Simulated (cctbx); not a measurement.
# What bonding does to the structure factors of V₃Au

V₃Au in the cubic space group Pm3̄m, with a = 3.883 Å. Static structure factors of the conventional cell, from a PBE density from GPAW (a 450 eV cutoff and 6 × 6 × 6 k-points), are set against those of free spherical atoms at the same places. The cell and the atoms were relaxed with PBE first. The run is spin-polarised and started ferromagnetic. The right panel gives the relative changes of the structure factors for X-rays and for electrons, without the weakest reflections.

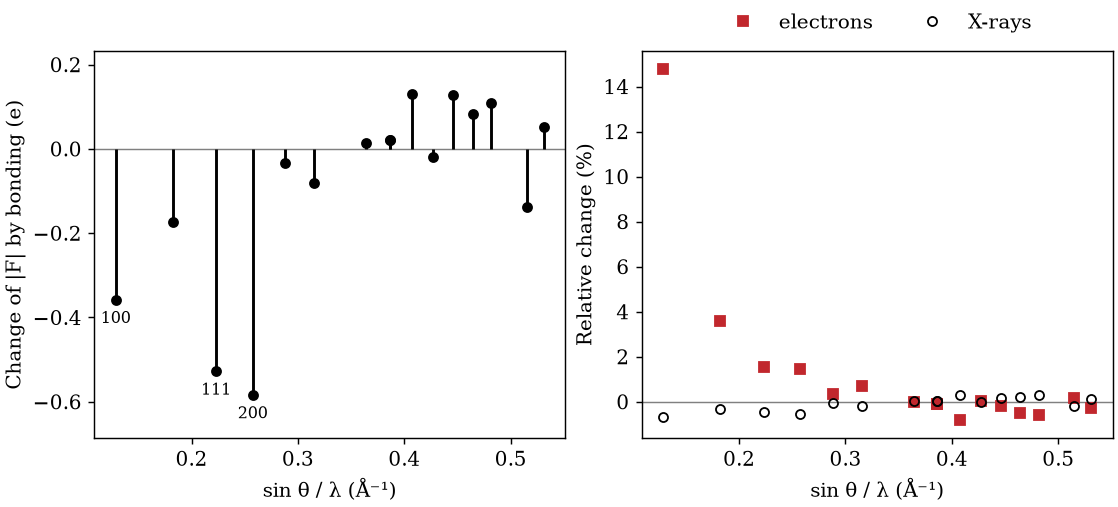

Among the reflections shown the largest change is on 200: |F| goes from 108.12 to 107.54 e, a change of −0.5 %. Past 0.36 Å⁻¹ no reflection shown changes by more than 0.14 e. The outer electrons, which bonding moves, are spread out in space, so they scatter to low angles; the compact cores rule the rest. Electrons feel the nuclei and the electrons together, and at low angles the two nearly cancel, so the same change of density weighs more: for electrons the structure factor of 100 changes by 14.8 %, for X-rays by −0.7 %.

Whether V₃Au takes this structure at room conditions isn't tested here.

Values given without a source come from calculations.

Measured cost of this study's runs, whether or not they are used above (V3Au), on shared hosts:

| program | run | level | atoms | k-mesh | cutoff | hardware | wall time |
| --- | --- | --- | --- | --- | --- | --- | --- |
| GPAW | SCF and density | PBE, spin-polarised | 4 | 6×6×6 | 450 eV | 4 MPI ranks of Arm Neoverse N1 | 33 s |
| cctbx | structure factors | – | – | – | – | 1 thread of Arm Neoverse N1 | 0.47 s |

Each time is that of one step. Some steps read the files of earlier runs, which need not all be listed here.
